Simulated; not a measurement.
# MoTe₂: geometry relaxation (part 1 of 3)

MoTe₂ (disordered cell, 9 atoms in the cell), computed with DFT PBE+D3(BJ), scalar-relativistic, plane waves, PAW, no spin polarisation.

It belongs to a series of runs on one base structure; here: atoms packed at random at 1.25 times the crystal's volume. Figures and captions count atoms from 1; the log counts them from 0 in places.

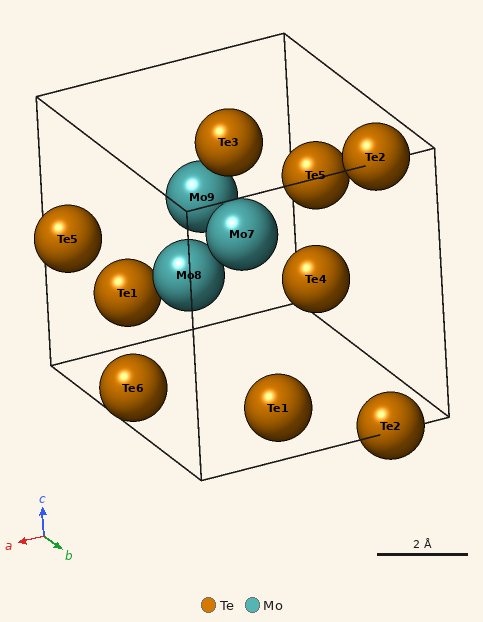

Fig. 1: The structure as given in the input (spheres-only view of the cell of the calculation, seen at an oblique angle; atoms are numbered from 1 in the order of the input). An atom can appear more than once, as a periodic image.

## Input
```yaml
crystal:
  lattice:
    - [6.810307, 0.126044, 0.210187]
    - [0.126044, 6.147734, -0.406201]
    - [0.210187, -0.406201, 6.53223]
  atoms:
    - { symbol: Te, position: [0.6712134583, 0.9877997305, 0.1883725458] }
    - { symbol: Te, position: [0.1929945194, 0.9272883475, 0.9831919881] }
    - { symbol: Te, position: [0.4714205211, 0.397614565, 0.8752420833] }
    - { symbol: Te, position: [0.3113827965, 0.67156951, 0.446563222] }
    - { symbol: Te, position: [0.0196748212, 0.2005879122, 0.5623450156] }
    - { symbol: Te, position: [0.9414709328, 0.4613737256, 0.1014210858] }
    - { symbol: Mo, position: [0.6874443742, 0.8300814716, 0.7688357349] }
    - { symbol: Mo, position: [0.6890904363, 0.4476968902, 0.4541315807] }
    - { symbol: Mo, position: [0.4194337383, 0.0993950039, 0.5344760193] }
  symmetry: { detect: false }
basis:
  ecutwfc: 420
kpoints:
  mp_grid: { grid: [2, 2, 2], shift: [0.5, 0.5, 0.5] }
hamiltonian:
  xc: pbe
  dispersion: d3bj
scf:
  occupations: { method: gaussian, width: 0.1 }
  lower_state_search: "off"
output:
  forces: true
  stress: true
  eigenvalues: true
relax:
  adjacent_minimum: "off"
  f_tol: 0.04
  max_steps: 70
  cell: { stress_tol: 0.3 }
```

Machine: 2 threads of AMD EPYC (Zen 3), 189 GiB of memory available, shared host.

Command:
```bash
dft run input.yaml --threads 2 --pin off --max-ram 5120MiB --backend cpu --events-out ev --progress --plain --runs-dir out
```

## The program's output
```
Engine: dft, x86_64-unknown-linux-gnu
Pseudopotentials: kind: paw
Pseudopotential: Te, paw, valence charge 16, recommended cutoff 420 eV (normal), Te.paw
Pseudopotential: Mo, paw, valence charge 14, recommended cutoff 420 eV (normal), Mo.paw
Functional definition: PBE
  parameter kappa = 0.804
  parameter beta = 0.06672455060314922
  exchange = pbe_x(kappa = kappa, mu = beta*pi^2/3)
  correlation = pbe_c(beta = beta)
Crystal: 9 atoms, lattice volume = 271.971 Å³
Basis set: ecut = 420 eV, 5307 PW (Γ), exchange–correlation on 96×90×90 points (8 copies of the dense FFT grid, shifted against one another)
Bands: 83, of which v1, the nominal top of the filled ones, is band 69 counted from 1 (68 counted from 0)
Symmetry: 1 space group operations
k-points: 4 of 8 (time reversal used)
Non-local potential: Te, projectors of the file, l = 0: 2, l = 1: 2, l = 2: 2, l = 3: 2
Non-local potential: Mo, projectors of the file, l = 0: 3, l = 1: 2, l = 2: 2, l = 3: 1
PAW form: soft (Blöchl's): semilocal exchange-correlation on the pseudo side does not see the compensation charge
PAW one-centre angular grid: Te, 590 points (default); XC on 64 Gauss nodes
PAW one-centre angular grid: Mo, 590 points (default); XC on 64 Gauss nodes
Initial density: superposition of atomic densities (neutral atoms: chi_scale 0, normalization atom), corrected by the library's trained network
Initial wavefunctions: pseudopotential atomic-orbital guess
Functional: x = pbe(κ = 0.804, μ = 0.2195149727645171), c = pbe(β = 0.06672455060314922)
SCF iter   1: F=—  HF=-56745.865922 eV  |F-HF|=—  |Δ(HF+E_count)|=         —  Δρ=7.13e-3  dr2=1.79e-1  ethr=1.77e-3  ⟨swp⟩=6.2  Hψ=1178  notcnv=0
preconditioner: auto → LDOS  [metal: Δε(μ)=0.084 eV  Ē_g=5.675 eV  σ=0.100 eV  W_gap=0.40  n_scr=72 (ndim 8)  ℏωp=16.5 eV  f_vac=0.010  D(μ)=13.13/eV (n_scr^D=114)  β→1.0]
SCF iter   2: F=—  HF=-56745.861365 eV  |F-HF|=—  |Δ(HF+E_count)|=   4.56e-3  Δρ=4.33e-3  dr2=7.40e-2  ethr=1.30e-4  ⟨swp⟩=2.0  Hψ=481  notcnv=0
preconditioner: auto → Kerker (q_TF=auto, 2.437 Å⁻¹)  [metal: Δε(μ)=0.068 eV  Ē_g=5.661 eV  σ=0.100 eV  W_gap=0.35  n_scr=72 (ndim 8)  ℏωp=16.5 eV  f_vac=0.009  D(μ)=14.60/eV (n_scr^D=144)  β→0.5]
SCF iter   3: F=—  HF=-56745.855910 eV  |F-HF|=—  |Δ(HF+E_count)|=   5.46e-3  Δρ=3.36e-3  dr2=9.01e-2  ethr=5.36e-5  ⟨swp⟩=2.0  Hψ=345  notcnv=0
SCF iter   4: F=—  HF=-56745.853169 eV  |F-HF|=—  |Δ(HF+E_count)|=   2.74e-3  Δρ=1.53e-3  dr2=1.73e-2  ethr=5.36e-5  ⟨swp⟩=1.0  Hψ=322  notcnv=0
SCF iter   5: F=—  HF=-56745.852704 eV  |F-HF|=—  |Δ(HF+E_count)|=   4.65e-4  Δρ=3.87e-4  dr2=1.05e-3  ethr=1.25e-5  ⟨swp⟩=1.0  Hψ=322  notcnv=0
SCF iter   6: F=—  HF=-56745.852711 eV  |F-HF|=—  |Δ(HF+E_count)|=   7.13e-6  Δρ=7.26e-5  dr2=3.05e-5  ethr=7.58e-7  ⟨swp⟩=1.0  Hψ=322  notcnv=0
SCF iter   7: F=—  HF=-56745.852643 eV  |F-HF|=—  |Δ(HF+E_count)|=   6.81e-5  Δρ=2.17e-5  dr2=2.37e-6  ethr=2.21e-8  ⟨swp⟩=2.0  Hψ=435  notcnv=0
SCF iter   8: F=—  HF=-56745.852644 eV  |F-HF|=—  |Δ(HF+E_count)|=   4.58e-7  Δρ=7.86e-6  dr2=3.75e-7  ethr=1.72e-9  ⟨swp⟩=2.0  Hψ=415  notcnv=0
SCF iter   9: F=-56745.852644 eV  HF=-56745.852644 eV  |F-HF|=1.11e-8  |Δ(HF+E_count)|=   3.88e-8  Δρ=3.05e-6  dr2=5.59e-8  ethr=7.25e-11  ⟨swp⟩=11.0  Hψ=1348  notcnv=0
SCF 1 converged in 9 iterations: F = -56745.852644 eV  dr2 = 5.59e-8
  greatest PAW one-centre occupation: 0.998 electrons in one spin orbital (limit 2), on the Mo atom at site 8 (counted from 0), in its partial waves of l = 0
relax step   1: F+E_penalty+E_count = -56745.85264367 eV  Δ(F+E_penalty+E_count) = +0.000e0 eV  max|allowed force component| = 1.545e0 eV/Å  Δτ_max = 0.0000 Å  P = -11.721 GPa  Ω = 271.971 Å³  (9 SCF iters, dr2 threshold 1.00e-7 eV, accepted)
Crystal: 9 atoms, lattice volume = 238.613 Å³
Basis set: ecut = 420 eV, 4683 PW (Γ), exchange–correlation on 96×90×90 points (8 copies of the dense FFT grid, shifted against one another)
Initial density: handed on by an earlier stage of this run
Initial wavefunctions: those handed on with the density
iter 1 solved again at ethr=1.77e-3 eV; its pass at ethr=3.10e-3 eV (dr2=2.45e0 eV) is discarded
SCF iter   1: F=—  HF=-56748.426044 eV  |F-HF|=—  |Δ(HF+E_count)|=         —  Δρ=1.74e-2  dr2=2.45e0  ethr=1.77e-3  ⟨swp⟩=1.0  Hψ=1696  notcnv=0
preconditioner: auto → Kerker (q_TF=auto, 2.490 Å⁻¹)  [metal: Δε(μ)=0.019 eV  Ē_g=6.324 eV  σ=0.100 eV  W_gap=0.11  n_scr=68 (ndim 8)  ℏωp=17.7 eV  f_vac=0.002  D(μ)=12.06/eV (n_scr^D=108)]
SCF iter   2: F=—  HF=-56748.294918 eV  |F-HF|=—  |Δ(HF+E_count)|=   1.31e-1  Δρ=9.02e-3  dr2=7.59e-1  ethr=1.77e-3  ⟨swp⟩=1.0  Hψ=332  notcnv=0
SCF iter   3: F=—  HF=-56748.230669 eV  |F-HF|=—  |Δ(HF+E_count)|=   6.42e-2  Δρ=1.52e-3  dr2=1.49e-2  ethr=5.50e-4  ⟨swp⟩=2.0  Hψ=354  notcnv=0
SCF iter   4: F=—  HF=-56748.230486 eV  |F-HF|=—  |Δ(HF+E_count)|=   1.84e-4  Δρ=4.38e-4  dr2=7.28e-4  ethr=1.08e-5  ⟨swp⟩=2.0  Hψ=418  notcnv=0
SCF iter   5: F=—  HF=-56748.230481 eV  |F-HF|=—  |Δ(HF+E_count)|=   4.73e-6  Δρ=1.52e-4  dr2=1.35e-4  ethr=5.27e-7  ⟨swp⟩=2.2  Hψ=483  notcnv=0
SCF iter   6: F=—  HF=-56748.230489 eV  |F-HF|=—  |Δ(HF+E_count)|=   7.69e-6  Δρ=5.44e-5  dr2=1.45e-5  ethr=9.77e-8  ⟨swp⟩=2.0  Hψ=433  notcnv=0
SCF iter   7: F=—  HF=-56748.230490 eV  |F-HF|=—  |Δ(HF+E_count)|=   7.77e-7  Δρ=1.88e-5  dr2=1.78e-6  ethr=1.05e-8  ⟨swp⟩=2.0  Hψ=599  notcnv=0
SCF iter   8: F=-56748.230490 eV  HF=-56748.230490 eV  |F-HF|=4.92e-8  |Δ(HF+E_count)|=   1.99e-7  Δρ=6.52e-6  dr2=2.40e-7  ethr=6.52e-10  ⟨swp⟩=6.0  Hψ=1317  notcnv=0
SCF 2 converged in 8 iterations: F = -56748.230490 eV  dr2 = 2.40e-7
relax step   2: F+E_penalty+E_count = -56748.23048976 eV  Δ(F+E_penalty+E_count) = -2.378e0 eV  max|allowed force component| = 1.381e0 eV/Å  Δτ_max = 0.1549 Å  P = -4.850 GPa  Ω = 238.613 Å³  energy of the carried Pulay correction = +5.201e-3 eV  (8 SCF iters, dr2 threshold 9.00e-7 eV, accepted)
[... from here on the SCF iterations and repeated set-up lines of each step are left out, up to the last step ...]
SCF 3 converged in 7 iterations: F = -56749.241451 eV  dr2 = 2.79e-7
relax step   3: F+E_penalty+E_count = -56749.24145112 eV  Δ(F+E_penalty+E_count) = -1.011e0 eV  max|allowed force component| = 7.430e-1 eV/Å  Δτ_max = 0.1941 Å  P = +1.203 GPa  Ω = 222.047 Å³  energy of the carried Pulay correction = +8.047e-3 eV  (7 SCF iters, dr2 threshold 9.00e-7 eV, accepted)
SCF 4 converged in 6 iterations: F = -56749.827596 eV  dr2 = 7.88e-7
relax step   4: F+E_penalty+E_count = -56749.82759588 eV  Δ(F+E_penalty+E_count) = -5.861e-1 eV  max|allowed force component| = 6.115e-1 eV/Å  Δτ_max = 0.2000 Å  P = +2.152 GPa  Ω = 220.066 Å³  energy of the carried Pulay correction = +8.400e-3 eV  (6 SCF iters, dr2 threshold 9.00e-7 eV, accepted)
SCF 5 converged in 7 iterations: F = -56750.371827 eV  dr2 = 1.15e-7
relax step   5: F+E_penalty+E_count = -56750.37182671 eV  Δ(F+E_penalty+E_count) = -5.442e-1 eV  max|allowed force component| = 8.472e-1 eV/Å  Δτ_max = 0.1772 Å  P = +1.026 GPa  Ω = 222.140 Å³  energy of the carried Pulay correction = +8.030e-3 eV  (7 SCF iters, dr2 threshold 9.00e-7 eV, accepted)
SCF 6 converged in 6 iterations: F = -56750.898124 eV  dr2 = 7.61e-7
relax step   6: F+E_penalty+E_count = -56750.89812446 eV  Δ(F+E_penalty+E_count) = -5.263e-1 eV  max|allowed force component| = 5.518e-1 eV/Å  Δτ_max = 0.1804 Å  P = -1.157 GPa  Ω = 224.076 Å³  energy of the carried Pulay correction = +7.688e-3 eV  (6 SCF iters, dr2 threshold 9.00e-7 eV, accepted)
SCF 7 converged in 6 iterations: F = -56751.323566 eV  dr2 = 4.66e-7
relax step   7: F+E_penalty+E_count = -56751.32356633 eV  Δ(F+E_penalty+E_count) = -4.254e-1 eV  max|allowed force component| = 6.268e-1 eV/Å  Δτ_max = 0.1460 Å  P = -0.400 GPa  Ω = 219.588 Å³  energy of the carried Pulay correction = +8.485e-3 eV  (6 SCF iters, dr2 threshold 9.00e-7 eV, accepted)
SCF 8 converged in 6 iterations: F = -56751.469467 eV  dr2 = 2.48e-7
relax step   8: F+E_penalty+E_count = -56751.46946657 eV  Δ(F+E_penalty+E_count) = -1.459e-1 eV  max|allowed force component| = 4.271e-1 eV/Å  Δτ_max = 0.1998 Å  P = -0.403 GPa  Ω = 217.175 Å³  energy of the carried Pulay correction = +8.920e-3 eV  (6 SCF iters, dr2 threshold 9.00e-7 eV, accepted)
SCF 9 converged in 6 iterations: F = -56751.528092 eV  dr2 = 3.53e-7
relax step   9: F+E_penalty+E_count = -56751.52809203 eV  Δ(F+E_penalty+E_count) = -5.863e-2 eV  max|allowed force component| = 3.571e-1 eV/Å  Δτ_max = 0.2000 Å  P = -0.072 GPa  Ω = 216.111 Å³  energy of the carried Pulay correction = +9.113e-3 eV  (6 SCF iters, dr2 threshold 9.00e-7 eV, accepted)
SCF 10 converged in 6 iterations: F = -56751.592307 eV  dr2 = 4.48e-7
relax step  10: F+E_penalty+E_count = -56751.59230672 eV  Δ(F+E_penalty+E_count) = -6.421e-2 eV  max|allowed force component| = 1.813e-1 eV/Å  Δτ_max = 0.0695 Å  P = -0.224 GPa  Ω = 215.944 Å³  energy of the carried Pulay correction = +9.144e-3 eV  (6 SCF iters, dr2 threshold 9.00e-7 eV, accepted)
SCF 11 converged in 6 iterations: F = -56751.566492 eV  dr2 = 1.41e-7
relax step  11: F+E_penalty+E_count = -56751.56649237 eV  Δ(F+E_penalty+E_count) = +2.581e-2 eV  max|allowed force component| = 2.508e-1 eV/Å  Δτ_max = 0.1284 Å  P = +0.350 GPa  Ω = 213.712 Å³  energy of the carried Pulay correction = +9.552e-3 eV  (6 SCF iters, dr2 threshold 9.00e-7 eV, rejected (line search))
SCF 12 converged in 8 iterations: F = -56751.612236 eV  dr2 = 8.21e-10
relax step  12: F+E_penalty+E_count = -56751.61223560 eV  Δ(F+E_penalty+E_count) = -1.993e-2 eV  max|allowed force component| = 1.111e-1 eV/Å  Δτ_max = 0.0625 Å  P = +0.144 GPa  Ω = 214.493 Å³  energy of the carried Pulay correction = +9.409e-3 eV  (8 SCF iters, accepted)
SCF 13 converged in 6 iterations: F = -56751.616499 eV  dr2 = 6.86e-9
relax step  13: F+E_penalty+E_count = -56751.61649909 eV  Δ(F+E_penalty+E_count) = -4.263e-3 eV  max|allowed force component| = 5.754e-2 eV/Å  Δτ_max = 0.0227 Å  P = -0.010 GPa  Ω = 214.506 Å³  energy of the carried Pulay correction = +9.406e-3 eV  (6 SCF iters, dr2 threshold 7.98e-7 eV, accepted)
SCF 14 converged in 6 iterations: F = -56751.620548 eV  dr2 = 7.14e-9
relax step  14: F+E_penalty+E_count = -56751.62054755 eV  Δ(F+E_penalty+E_count) = -4.048e-3 eV  max|allowed force component| = 7.282e-2 eV/Å  Δτ_max = 0.0213 Å  P = -0.017 GPa  Ω = 214.460 Å³  energy of the carried Pulay correction = +9.415e-3 eV  (6 SCF iters, dr2 threshold 2.07e-7 eV, accepted)
SCF 15 converged in 7 iterations: F = -56751.599841 eV  dr2 = 2.83e-8
relax step  15: F+E_penalty+E_count = -56751.59984128 eV  Δ(F+E_penalty+E_count) = +2.071e-2 eV  max|allowed force component| = 3.497e-1 eV/Å  Δτ_max = 0.1975 Å  P = +0.094 GPa  Ω = 213.940 Å³  energy of the carried Pulay correction = +9.510e-3 eV  (7 SCF iters, dr2 threshold 3.31e-7 eV, rejected (line search))
SCF 16 converged in 9 iterations: F = -56751.635583 eV  dr2 = 2.38e-9
relax step  16: F+E_penalty+E_count = -56751.63558325 eV  Δ(F+E_penalty+E_count) = -1.504e-2 eV  max|allowed force component| = 1.125e-1 eV/Å  Δτ_max = 0.0987 Å  P = -0.004 GPa  Ω = 214.269 Å³  energy of the carried Pulay correction = +9.450e-3 eV  (9 SCF iters, accepted)
SCF 17 converged in 6 iterations: F = -56751.654457 eV  dr2 = 3.13e-8
relax step  17: F+E_penalty+E_count = -56751.65445709 eV  Δ(F+E_penalty+E_count) = -1.887e-2 eV  max|allowed force component| = 7.267e-2 eV/Å  Δτ_max = 0.0975 Å  P = +0.044 GPa  Ω = 214.025 Å³  energy of the carried Pulay correction = +9.494e-3 eV  (6 SCF iters, dr2 threshold 7.91e-7 eV, accepted)
SCF 18 converged in 6 iterations: F = -56751.655056 eV  dr2 = 6.78e-8
relax step  18: F+E_penalty+E_count = -56751.65505595 eV  Δ(F+E_penalty+E_count) = -5.989e-4 eV  max|allowed force component| = 1.611e-1 eV/Å  Δτ_max = 0.1457 Å  P = +0.133 GPa  Ω = 213.537 Å³  energy of the carried Pulay correction = +9.584e-3 eV  (6 SCF iters, dr2 threshold 4.15e-7 eV, accepted)
SCF 19 converged in 7 iterations: F = -56751.538159 eV  dr2 = 2.19e-7
relax step  19: F+E_penalty+E_count = -56751.53815860 eV  Δ(F+E_penalty+E_count) = +1.169e-1 eV  max|allowed force component| = 6.673e-1 eV/Å  Δτ_max = 0.1978 Å  P = +0.308 GPa  Ω = 213.365 Å³  energy of the carried Pulay correction = +9.616e-3 eV  (7 SCF iters, dr2 threshold 9.00e-7 eV, rejected (line search))
SCF 20 converged in 8 iterations: F = -56751.607081 eV  dr2 = 1.22e-9
relax step  20: F+E_penalty+E_count = -56751.60708051 eV  Δ(F+E_penalty+E_count) = +4.798e-2 eV  max|allowed force component| = 5.840e-1 eV/Å  Δτ_max = 0.0989 Å  P = +0.326 GPa  Ω = 213.636 Å³  energy of the carried Pulay correction = +9.566e-3 eV  (8 SCF iters, rejected (line search))
SCF 21 converged in 8 iterations: F = -56751.665786 eV  dr2 = 4.05e-10
relax step  21: F+E_penalty+E_count = -56751.66578650 eV  Δ(F+E_penalty+E_count) = -1.073e-2 eV  max|allowed force component| = 4.508e-2 eV/Å  Δτ_max = 0.0482 Å  P = -0.081 GPa  Ω = 214.150 Å³  energy of the carried Pulay correction = +9.472e-3 eV  (8 SCF iters, accepted)
SCF 22 converged in 6 iterations: F = -56751.662433 eV  dr2 = 1.10e-8
relax step  22: F+E_penalty+E_count = -56751.66243277 eV  Δ(F+E_penalty+E_count) = +3.354e-3 eV  max|allowed force component| = 8.714e-2 eV/Å  Δτ_max = 0.0417 Å  P = +0.121 GPa  Ω = 214.113 Å³  energy of the carried Pulay correction = +9.478e-3 eV  (6 SCF iters, dr2 threshold 1.27e-7 eV, rejected (line search))
SCF 23 converged in 7 iterations: F = -56751.666513 eV  dr2 = 3.49e-10
relax step  23: F+E_penalty+E_count = -56751.66651312 eV  Δ(F+E_penalty+E_count) = -7.266e-4 eV  max|allowed force component| = 1.614e-2 eV/Å  Δτ_max = 0.0143 Å  P = +0.048 GPa  Ω = 213.875 Å³  energy of the carried Pulay correction = +9.522e-3 eV  (7 SCF iters, accepted)
SCF 24 converged in 6 iterations: F = -56751.699762 eV  dr2 = 5.13e-11
relax step  24: F+E_penalty+E_count = -56751.69976206 eV  Δ(F+E_penalty+E_count) = -3.325e-2 eV  max|allowed force component| = 1.507e-2 eV/Å  Δτ_max = 0.0000 Å  P = +0.373 GPa  Ω = 213.875 Å³  stress off target by 1.01e0 GPa  SCF on the basis re-selected at this cell (its energy is not comparable with the rows above)  (6 SCF iters)
SCF 25 converged in 6 iterations: F = -56751.705742 eV  dr2 = 8.79e-9
relax step  25: F+E_penalty+E_count = -56751.70574160 eV  Δ(F+E_penalty+E_count) = -5.980e-3 eV  max|allowed force component| = 5.080e-2 eV/Å  Δτ_max = 0.0120 Å  P = -0.006 GPa  Ω = 214.686 Å³  energy of the carried Pulay correction = -1.775e-4 eV  (6 SCF iters, dr2 threshold 9.00e-7 eV, accepted)
SCF 26 converged in 6 iterations: F = -56751.703606 eV  dr2 = 6.07e-9
relax step  26: F+E_penalty+E_count = -56751.70360615 eV  Δ(F+E_penalty+E_count) = +2.135e-3 eV  max|allowed force component| = 1.164e-1 eV/Å  Δτ_max = 0.0328 Å  P = -0.070 GPa  Ω = 214.795 Å³  energy of the carried Pulay correction = -2.016e-4 eV  (6 SCF iters, dr2 threshold 1.61e-7 eV, rejected (line search))
SCF 27 converged in 7 iterations: F = -56751.706693 eV  dr2 = 6.75e-10
relax step  27: F+E_penalty+E_count = -56751.70669328 eV  Δ(F+E_penalty+E_count) = -9.517e-4 eV  max|allowed force component| = 8.661e-2 eV/Å  Δτ_max = 0.0164 Å  P = +0.165 GPa  Ω = 214.406 Å³  energy of the carried Pulay correction = -1.175e-4 eV  (7 SCF iters, accepted)
SCF 28 converged in 6 iterations: F = -56751.707556 eV  dr2 = 1.61e-9
```

Timing: the PBE+D3(BJ) cell relaxation behind this (9 atoms in its input) took 5.4 min of wall time on 2 threads of AMD EPYC (Zen 3). The machine was shared, so the time is rough. The program was a development build.
